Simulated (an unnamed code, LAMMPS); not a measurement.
# Glassy 60SiO2-40Na2O (mol %) (195 atoms): where an added charge goes, part 4 of 4

Does an extra electron or hole in glassy 60SiO2-40Na2O (mol %) (195 atoms) stay spread out, or do the atoms trap it?

unnamed code; Kohn-Sham DFT, PBE, PAW (set soft_2), plane waves.

The cell: 39 Si, 52 Na and 104 O. The quench rate of 20 K/ps is many orders above laboratory rates. The starting topology of bonds comes from the classical model. The Brillouin zone is sampled at Γ only, in a cell whose shortest periodic width is 13 Å.

So far. Step 8 (Neutral at the geometry of the electron): Neutral at the geometry of the electron: the energy stands 9.7e-4 eV above that of the reference. Step 9 (An extra hole, atoms held): An extra hole, atoms held: the energy stands 5.30 eV below that of the reference, with a moment of 0.99 μB.

## (10) An extra hole, atoms relaxed

The atoms now respond to the charge; the energy gained comes from screening by the atoms, from trapping if the charge localises, and from any strain left in the reference.

The input, input.yaml:

```yaml
crystal:
  lattice:
    - [12.9957, 0.0, 0.0]
    - [0.0, 12.9957, 0.0]
    - [0.0, 0.0, 12.9957]
  atoms:
    [... the 195 atom lines of step 4 ...]
total_charge: 1
kpoints:
  mp_grid: { grid: [1, 1, 1] }
hamiltonian:
  xc: pbe
scf:
  occupations: { method: fermi_dirac, width: 0.01 }
  lower_state_search: "off"
output:
  forces: true
magnetization:
  spin_polarized: true
  initial_magnetization: 1
relax:
  f_tol: 0.05
  max_steps: 90
```

The run is started by

```console
$ dft run input.yaml --threads 8 --pin off --max-ram 15872MiB --backend cpu --events-out ev --progress --plain --runs-dir out
```

Numbers of over 12 decimals in the logs are rounded to 6 here.

The program printed:

```text
[...]
Crystal: 195 atoms, lattice volume = 2194.821 Å³
Basis set: ecut = 420 eV, 42931 PW (Γ), exchange–correlation on 180×180×180 points (8 copies of the dense FFT grid, shifted against one another)
Bands: 819, of which v1, the nominal top of the filled ones, is band 624 counted from 1 (623 counted from 0)
Symmetry: 1 space group operations
[...]
k-points: 1
[...]
Starting moments: Σ|m| = 1 μB on 195 of 195 sites
[...]
SCF iter   1: F=—  HF=-161393.065222 eV  |F-HF|=—  |Δ(HF+E_count)|=         —  Δρ=5.24e-2 (↑5.10e-2 ↓5.24e-2)  dr2=2.71e2  dr2_m=5.81e-1  M=1.000 μB ∫|m|=1.058 μB  β_m=1.00  ethr=3.10e-3  ⟨swp⟩=6.0  Hψ=6636  notcnv=0  defer=46
[...]
SCF iter   4: F=—  HF=-161301.857200 eV  |F-HF|=—  |Δ(HF+E_count)|=    1.56e1  Δρ=1.37e-2 (↑1.10e-2 ↓1.37e-2)  dr2=3.30e1  dr2_m=1.47e-1  M=1.000 μB ∫|m|=1.050 μB  β_m=0.30  ethr=3.10e-3  ⟨swp⟩=3.0  Hψ=2434  notcnv=0  defer=374
[...]
SCF iter  15: F=—  HF=-161291.589611 eV  |F-HF|=—  |Δ(HF+E_count)|=   6.05e-2  Δρ=2.92e-3 (↑1.69e-3 ↓2.92e-3)  dr2=1.22e0  dr2_m=2.18e-2  M=0.937 μB ∫|m|=1.005 μB  β_m=0.30  ethr=1.65e-4  ⟨swp⟩=2.0  Hψ=1590  notcnv=0  defer=374
[...]
SCF iter  19: F=—  HF=-161291.542726 eV  |F-HF|=—  |Δ(HF+E_count)|=   1.50e-3  Δρ=3.98e-3 (↑9.98e-4 ↓3.98e-3)  dr2=5.78e-1  dr2_m=9.75e-2  M=0.993 μB ∫|m|=1.079 μB  β_m=0.04  ethr=3.55e-5  ⟨swp⟩=1.0  Hψ=1264  notcnv=0  defer=374
[...]
SCF iter  39: F=-161291.504140 eV  HF=-161291.504150 eV  |F-HF|=1.05e-5  |Δ(HF+E_count)|=   3.88e-7  Δρ=1.83e-5 (↑3.59e-6 ↓1.83e-5)  dr2=1.24e-5  dr2_m=2.06e-6  M=0.992 μB ∫|m|=1.092 μB  β_m=0.20  ethr=5.70e-10  ⟨swp⟩=1.0  Hψ=3541  notcnv=0
SCF iter  40: F=-161291.504148 eV  HF=-161291.504150 eV  |F-HF|=1.98e-6  |Δ(HF+E_count)|=  5.82e-11  Δρ=7.92e-6 (↑3.11e-6 ↓7.92e-6)  dr2=2.41e-6  dr2_m=4.80e-7  M=0.992 μB ∫|m|=1.092 μB  ethr=5.70e-10  ⟨swp⟩=1.0  Hψ=2909  notcnv=0
SCF 1 converged in 40 iterations: F = -161291.504148 eV  dr2 = 2.41e-6
[...]
relax step   1: F+E_penalty+E_count = -161291.50414833 eV  Δ(F+E_penalty+E_count) = +0.000e0 eV  max|allowed force component| = 7.322e-1 eV/Å  Δτ_max = 0.0000 Å  (40 SCF iters, dr2 threshold 6.25e-5 eV, accepted)
[... from here on, the SCF cycles and remarks between the steps are left out ...]
relax step   2: F+E_penalty+E_count = -161291.58221148 eV  Δ(F+E_penalty+E_count) = -7.806e-2 eV  max|allowed force component| = 7.215e-1 eV/Å  Δτ_max = 0.0197 Å  (18 SCF iters, dr2 threshold 3.35e-5 eV, accepted)
relax step   3: F+E_penalty+E_count = -161291.68009602 eV  Δ(F+E_penalty+E_count) = -9.788e-2 eV  max|allowed force component| = 4.569e-1 eV/Å  Δτ_max = 0.0667 Å  (17 SCF iters, dr2 threshold 3.25e-5 eV, accepted)
relax step   4: F+E_penalty+E_count = -161291.70452977 eV  Δ(F+E_penalty+E_count) = -2.443e-2 eV  max|allowed force component| = 3.063e-1 eV/Å  Δτ_max = 0.0238 Å  (12 SCF iters, dr2 threshold 8.37e-5 eV, accepted)
relax step   5: F+E_penalty+E_count = -161291.60742408 eV  Δ(F+E_penalty+E_count) = +9.711e-2 eV  max|allowed force component| = 3.657e-1 eV/Å  Δτ_max = 0.2000 Å  (17 SCF iters, dr2 threshold 3.76e-5 eV, rejected (line search))
relax step   6: F+E_penalty+E_count = -161291.73672072 eV  Δ(F+E_penalty+E_count) = -3.219e-2 eV  max|allowed force component| = 9.096e-2 eV/Å  Δτ_max = 0.0529 Å  (19 SCF iters, accepted)
relax step   7: F+E_penalty+E_count = -161291.74238351 eV  Δ(F+E_penalty+E_count) = -5.663e-3 eV  max|allowed force component| = 9.019e-2 eV/Å  Δτ_max = 0.0162 Å  (18 SCF iters, accepted)
relax step   8: F+E_penalty+E_count = -161291.74789246 eV  Δ(F+E_penalty+E_count) = -5.509e-3 eV  max|allowed force component| = 6.335e-2 eV/Å  Δτ_max = 0.0166 Å  (13 SCF iters, accepted)
relax step   9: F+E_penalty+E_count = -161291.75211986 eV  Δ(F+E_penalty+E_count) = -4.227e-3 eV  max|allowed force component| = 3.697e-2 eV/Å  Δτ_max = 0.0252 Å  (17 SCF iters, accepted)
SCF converged after 17 iterations
Magnetization: 0.9995 μB (623.9997 up, 623.0003 down)
Absolute magnetization: 1.1000 μB (∫|ρ↑−ρ↓|, with the PAW one-centre terms)
[...]
Per-site moments (μB) at R_I (Å): [(-3.2574681562927056e-6, 0.661637), (-9.630599389737807e-6, 0.650453), (-3.5104444126407554e-5, 0.660674), (2.6300454337084335e-8, 0.654940), (1.776535038706835e-8, 0.650342), [...]
Free energy (F): -161291.752120 eV
[...]
Internal energy: -161291.746076 eV  (E = F + TS)
E sigma→0 (E₀):  -161291.749098 eV
Entropy (-TS):   -0.006044 eV (-0.031 meV/atom)
Fermi energy:    5.481409 eV
[...]
Σ components = -161291.752120   (vs F -161291.752120, Δ=0.00e0)
--- Forces (eV/Å), atoms counted from 1 ---
  atom   1  Si    -0.01135012     0.02094707    -0.02278374
  atom   2  Si    -0.00405656    -0.02370822     0.00051324
  atom   3  Si     0.01396913     0.01440195    -0.01742438
  atom   4  Si    -0.01526298    -0.02321417     0.01892266
[...]
atom 195  O     -0.01560377    -0.02478361     0.02923352
  max |Σ_I F_I| component: 2.06e-4 eV/Å
--- Relaxed structure (9 steps of the walk, 8 accepted, 0 SCFs on fresh bases) ---
  F+E_penalty+E_count = -161291.75211986 eV   max|allowed force component| = 3.697e-2 eV/Å
  atoms:
    - { symbol: Si, position: [0.140529, 0.379475, 0.908815] }
    - { symbol: Si, position: [0.785025, 0.713887, 0.146289] }
    - { symbol: Si, position: [0.356170, 0.369584, 0.446310] }
    - { symbol: Si, position: [0.429647, 0.889426, 0.155628] }
[...]
- { symbol: O, position: [0.274281, 0.461751, 0.472641] }
```

Elapsed: 13 min, on 8 threads of Arm Neoverse V2, shared host; peak memory 7.4 GiB; 1.7 h of CPU time.

The relaxation converged after 9 steps, 0.248 eV below its start, with a largest force component of 0.037 eV/Å.

An extra hole, atoms relaxed: the energy stands 5.55 eV below that of the reference, with a moment of 1.00 μB.

## (11) An extra hole, levels at the relaxed geometry

A single point at the new geometry gives levels and spin density.

Input and log are left out; they have the form of those shown for this kind of step.

The job ended after 3.1 min (8 threads of Arm Neoverse V2, shared host; peak memory 7.6 GiB; 24 min of CPU time).

An extra hole, levels at the relaxed geometry: the energy stands 5.55 eV below that of the reference, with a moment of 1.00 μB.

Local excerpt of 12 atoms (numbers count through the whole input) about O101, which holds the most spin; x, y, z are measured from there.

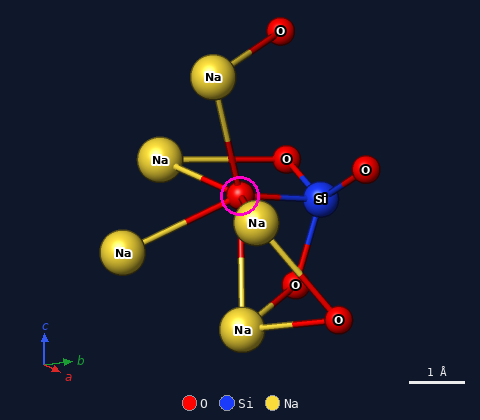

The atoms of the table, within 3.4 Å (arrows a, b, c point along x, y, z); some may hide others; the central atom is ringed.

```csv
atom,x,y,z,distance (Å),Löwdin charge (e),moment (μB)
O101,0.00,0.00,0.00,0.00,-0.81,0.35
Si28,-0.11,1.72,-0.26,1.74,1.63,0.00
Na80,-2.05,-0.59,0.25,2.14,0.78,0.00
O114,-0.23,1.31,-1.86,2.29,-0.83,0.30
O120,1.36,1.86,0.63,2.39,-0.80,0.01
Na58,2.26,-0.85,0.10,2.41,0.77,0.00
Na40,1.11,-0.48,-2.21,2.52,0.78,0.00
Na47,0.01,-2.40,-0.84,2.54,0.78,0.00
Na75,0.49,-0.87,2.42,2.62,0.79,0.00
O153,-1.85,1.91,0.06,2.66,-0.80,0.00
O172,-1.03,1.29,2.72,3.18,-0.79,0.00
O194,2.89,0.56,-1.71,3.41,-1.00,0.00
```

The distance from O101 to O114 changes most, from 2.55 Å in the neutral cell to 2.29 Å.

The levels nearest the highest filled one (over half full), pooled over k-points and spins:

```csv
level less the highest filled one (eV),occupation
-0.216,1
-0.190,1
-0.0589,1
0,0.911
0.0465,0.089
3.67,0
3.68,0
4.94,0
```

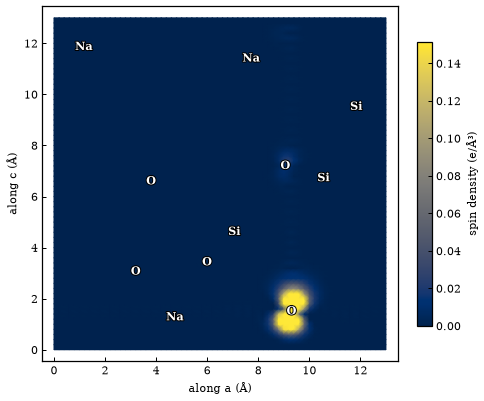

Spin density in the ac plane at fractional y = 0.219, with atoms of Si and Na and O within 0.2 Å of it. The map starts off the cell's origin, so that atoms lie inside it.

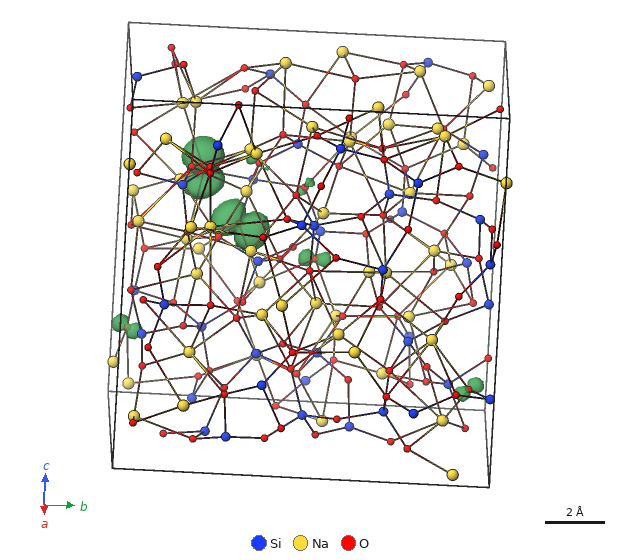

Surface of spin density = 0.029 e/Å³, which holds about 70 % of the integral of its size. Bonds to atoms that aren't drawn are left out.

## (12) Neutral at the geometry of the hole

The neutral cell at the new geometry gives the energy of that geometry without the charge.

Input and log are left out; they have the form of those shown for this kind of step.

Elapsed: 54 s, on 8 threads of Arm Neoverse V2, shared host; peak memory 4.1 GiB.

Neutral at the geometry of the hole: the energy stands 0.914 eV above that of the reference.

## (13) Energies and spread of the extra charge

Energies are differences within one cell and functional; the shift is the gain plus the neutral cell's energy at the new geometry, that is how much cheaper the vertical process becomes there. The spread is the participation number of the site moments (1/Σw², over the spin inside atomic spheres), with the atom that holds the largest share and the spin that the spheres hold in all.

```csv
carrier,"charged less neutral, atoms held (eV)",gain on relaxing (eV),"neutral cell at that geometry, less the reference (eV)",shift of the vertical energy (eV),"spread, atoms held","spread, relaxed"
electron,9.092,0.004,0.001,0.005,-,-
hole,-5.302,0.248,0.914,1.162,17; O101 12 % of 0.76 μB,3; O101 43 % of 0.80 μB
```

## (14) What came out

The extra electron gains 0.0038 eV as the atoms relax: so small a gain shows no trapping at this level. The cell with the electron keeps a moment of only 0.00 μB where one unpaired electron should give 1 μB: the carrier is shared between both spins, which can hide trapping. The extra hole gains 0.25 eV as the atoms relax, and its spin goes from about 17 to 3 atoms: the atoms trap it, with the largest share on O101. The O101–O114 distance goes from 2.55 to 2.29 Å. The hole is shared among 2 partly filled levels, as near-degenerate levels under the smearing give, and as self-interaction favours. Adding the two vertical energies gives 3.79 eV, against a gap of 3.41 eV in the neutral cell. The zero of the potential cancels in this sum; the excess isn't taken apart here: charging of a small cell, filling of bands on a coarse mesh and the attraction to the background can all enter.

Caveats: Single energies of charged cells hang on the program's zero of potential. In the spin-polarised runs the search for a state of lower energy was switched off. No distortion was seeded, so a trapped state behind a barrier can't be found. Local and semilocal functionals favour spread-out charges, so trapping can be missed. The pressure of 8.5 GPa means that a free cell would grow at this level. Charged cells carry a uniform background, with no correction for images.

The DFT runs together took 37 min of wall time.

[Logs are printed without paths, hosts, clocks, repeated set-up lines and the standing remarks that a program may print on its own settings, such as how far it seeks lower states.]

[Hosts, paths, dates, database ids (printed as entryN), source tags and the programs' standing remarks are cut or masked in the printed files.]
